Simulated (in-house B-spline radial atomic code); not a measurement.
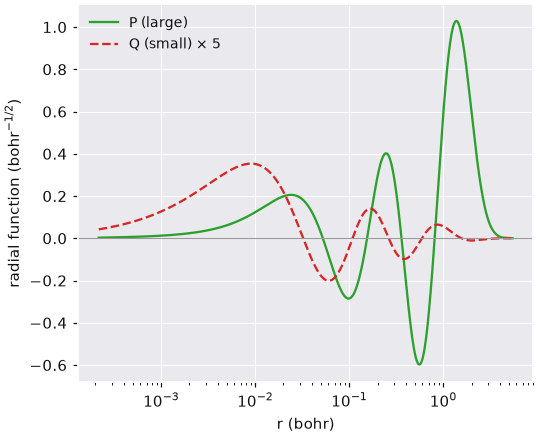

System: the uranium ion U¹⁰⁺, configuration [Xe] 4f14 5d10 6s2 6p2 (open shells shared over both j by 2j + 1). The calculation used an in-house B-spline radial code at this level: Dirac-Hartree-Fock, average of configuration, Fermi nucleus, basis-set limit.

The plot shows the large and small radial components of one occupied spinor.

> Which spinor (n, l, j) is it?

It is 6p1/2. The spinor has κ = 1: the large component has l = 1 and 4 radial nodes (r = 0.0524, 0.155, 0.360 and 0.810 bohr), the small one has l = 0. The small component carries 0.033 % of the norm; ⟨r⟩ = 1.44 bohr and the eigenvalue is −158.8 eV. The nodes of P give n − l − 1 and its extent picks the shell; Q has as many nodes as P for κ < 0 and one more for κ > 0.

Cost: a run of the calculation behind this took 1.6 s (wall time) on one thread (processor not recorded).
